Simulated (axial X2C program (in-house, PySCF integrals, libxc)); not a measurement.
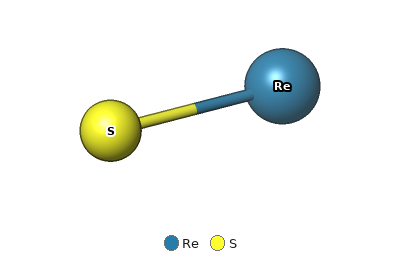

The molecule at the reference distance of 2.148 Å.

**ReS⁻: relativistic diatomic calculation**

- system: ReS⁻, single determinant with Ω = 2.
- method: PBE0, two-component X2C with atomic mean-field Coulomb and Gaunt terms, Re dyall-acv3z, S dyall-av3z (cores contracted) (axial X2C program (in-house, PySCF integrals, libxc))

### Log
```
two-component X2C + atomic mean field  PBE0
basis functions 256  fitting functions 1250  grid points 5079
iter        total energy     max residual
   1     -17088.719324587     2.05e+01
   2     -17092.033247021     3.21e-02
   3     -17091.933557002     7.44e-02
   4     -17092.065259762     9.88e-03
   5     -17092.067303043     5.60e-03
   6     -17092.068365157     1.34e-03
   7     -17092.068428151     3.59e-04
   8     -17092.068435070     1.20e-04
   9     -17092.068439654     9.22e-05
  10     -17092.068442747     3.67e-05
  11     -17092.068444044     1.62e-05
  12     -17092.068444281     6.07e-06
  13     -17092.068444287     3.26e-06
  14     -17092.068444289     2.30e-06
converged
one-electron -24043.02967590  Coulomb 7032.40815122  exact exchange -89.12450089  xc functional -273.20089814  nuclear repulsion 295.62972677  atomic mean-field constant -14.75124736
```

### The points of the curve

| R (Å) | E (hartree) | dipole (D; origin at the first atom, positive when the second is positive) | highest filled (eV) | lowest empty (eV) |
| --- | --- | --- | --- | --- |
| 2.019 | −17092.061054 | −4.24 | −0.02 | 1.93 |
| 2.084 | −17092.067002 | −4.64 | −0.07 | 1.92 |
| 2.148 | −17092.068444 | −5.04 | −0.13 | 1.91 |
| 2.223 | −17092.065945 | −5.50 | −0.20 | 1.87 |
| 2.298 | −17092.060269 | −5.96 | −0.27 | 1.76 |

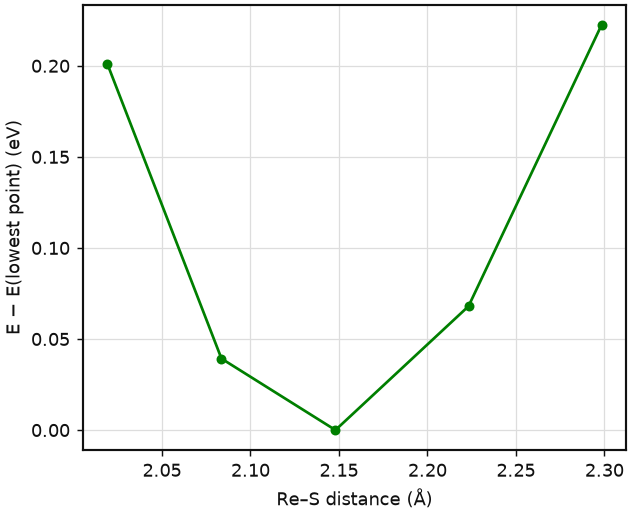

Energy at 5 bond lengths, for one set of occupations held fixed; the line joins the points. A polynomial of degree 3 through 5 points gives rₑ = 2.140 Å, ωₑ = 474.9 cm⁻¹ and Bₑ = 0.1348 cm⁻¹. The minimum lies 3.55 eV below Re + S⁻, each computed as one determinant at the same level.

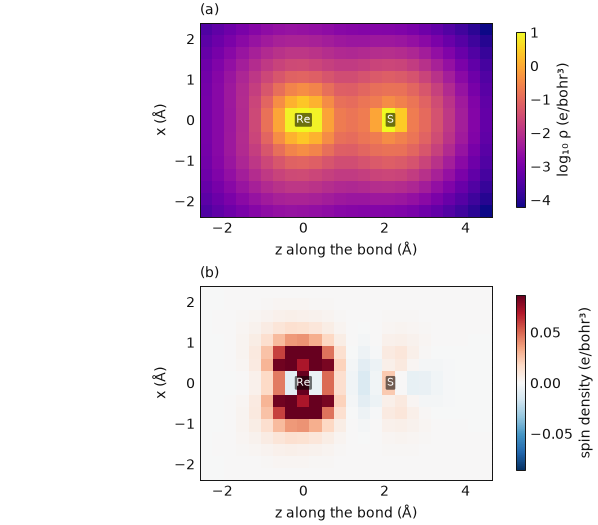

(a) electron density on a logarithmic scale; (b) spin density, in a plane that holds the axis, at 2.15 Å, on points 0.3 Å apart (one half computed, the other mirrored); the structure near the nuclei is finer than these points.

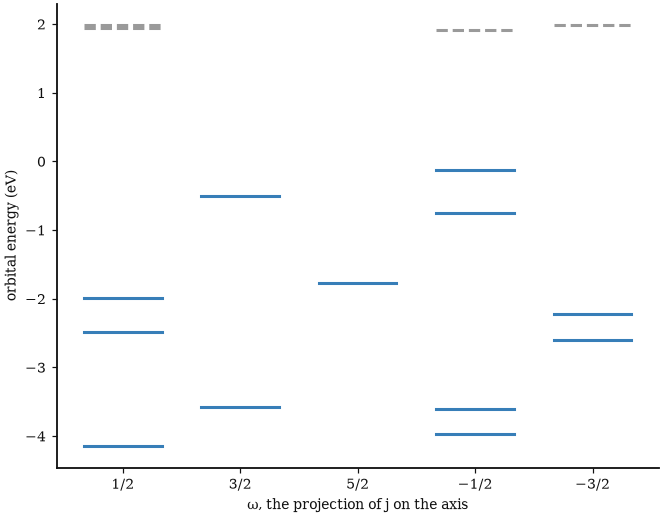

Orbital energies near the frontier at 2.15 Å, filled (solid) and empty (dashed). The highest filled spinor (−1/2; 54 % Re s, 20 % Re d) lies at −0.13 eV, the lowest empty one (−1/2; 93 % Re p, 4 % Re s) at 1.91 eV.

### The input
```
{"zs": [75, 16], "q": -1, "bas": ["dyall-acv3z", "dyall-av3z"], "levels": ["PBE0", "HF", "M06"], "cc": true, "r0": 2.13, "thr": -2.0, "nmax": 90, "npts": 10, "nst": 2, "ntry": 6}
```

The line is the task of a batch: nuclear charges, charge, bases, the levels to run, a first guess of the distance and further settings. This report covers PBE0 with spin-orbit coupling. The log is that of the reference distance 2.148 Å.

The run was one of a batch that the task file lists, launched with:
```bash
python <driver script> task.json out
```

### Results in brief

- outcome: converged
- bond length rₑ: 2.140 Å
- ωₑ: 474.9 cm⁻¹
- energy at the minimum: −17092.06847 hartree
- depth below the fragments: 3.55 eV
- hardware: 1 thread of Arm Neoverse V1, 24 GiB of memory available, shared host
- wall time: 11 s

### Remarks

Limits: 5 of the 10 points asked for were kept.
